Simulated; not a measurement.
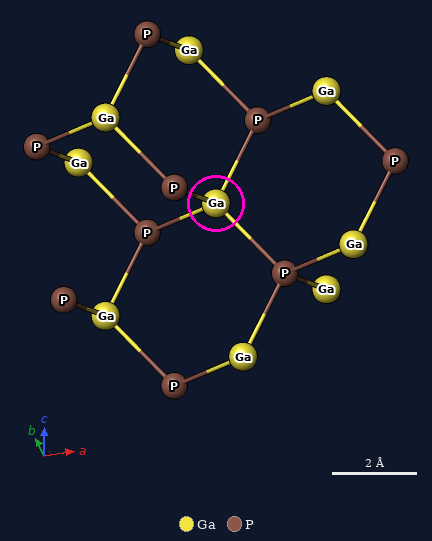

Perfect GaP. Style: ball-and-stick. Shown: the atoms within 5.4 Å of one point, in a slice 4.2 Å thick across the line of sight, from a free direction.

The calculation used DFT, PBEsol, PAW, plane waves. (plane-wave cutoff 420 eV; k-point mesh 1 × 1 × 1; mesh shifted by (0.25, 0.25, 0.25); collinear spin) Fermi-Dirac smearing of 0.01 eV. The axes drawn are those of the host's conventional cell.

A gallium atom is replaced by tin at the ringed place, in charge state 0. The supercell has 64 sites, and the atoms are relaxed at the host's cell.

### Predict the relaxed surroundings of the defect.

In the host the Ga atom has 4 P at 2.35 Å; the Sn atom ends with 4 P at 2.52 to 2.54 Å. Of the host's atoms, a phosphorus atom moves furthest from its site, by 0.21 Å. The Sn atom itself moves 0.13 Å from where it was put. The cell's net moment is 1.00 μB.

The relaxed defect, seen from the same direction:

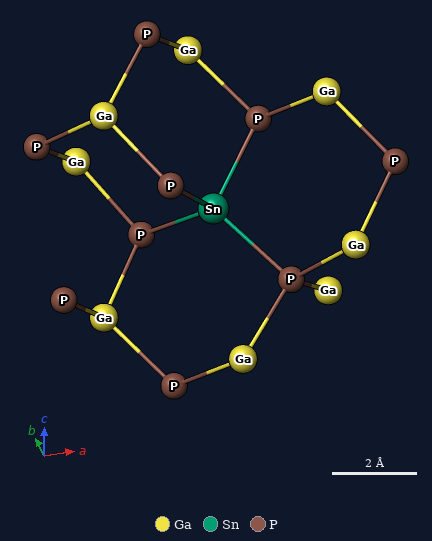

The run behind this (64 atoms in its input, 3 SCF iterations) needed 10 s on one NVIDIA GB300 GPU, with 8 threads of Arm Neoverse V2. The machine was shared with other jobs. The program was a development build.
